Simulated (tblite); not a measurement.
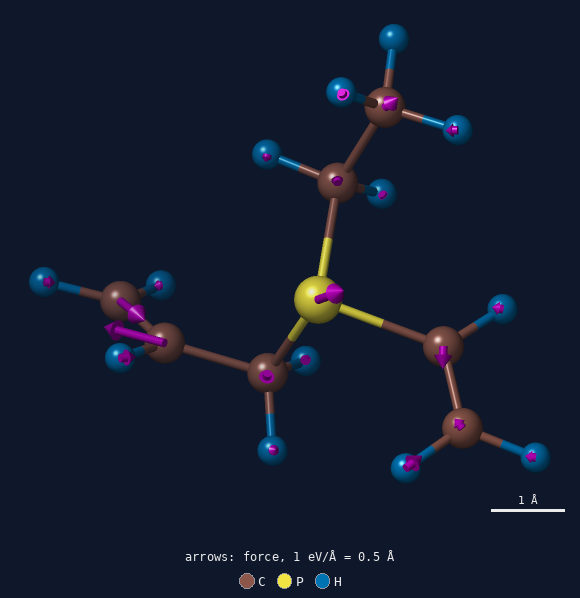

Starting geometry of C₇H₁₃P with the computed forces as purple arrows. A ball-and-stick model, seen at a tilt.

The calculation used tblite 0.8.0, GFN2-xTB geometry optimisation, gas phase. 

What follows when this structure is relaxed?

It isn't relaxed: the largest force vector, on a C atom, is 2.21 eV/Å. The final displacements have little in common with the starting forces (cosine between the two patterns 0.11). The atom that moves furthest after the best rigid fit is an H atom (1.09 Å). By element the largest moves are H 1.09 Å, C 0.46 Å, P 0.21 Å. Among the contacts that change: C–P 1.832 → 1.880 Å, C–C 1.349 → 1.321 Å, C–H 1.098 → 1.078 Å, C–P 1.841 → 1.826 Å. Among the angles between lasting bonds that change: C–C–P 103.2° → 110.6°, P–C–H 110.7° → 105.7°, P–C–H 121.4° → 116.5°. Groups turn about C–P by about 40°. After 170 geometry steps the energy has fallen by 18.5 kJ/mol.
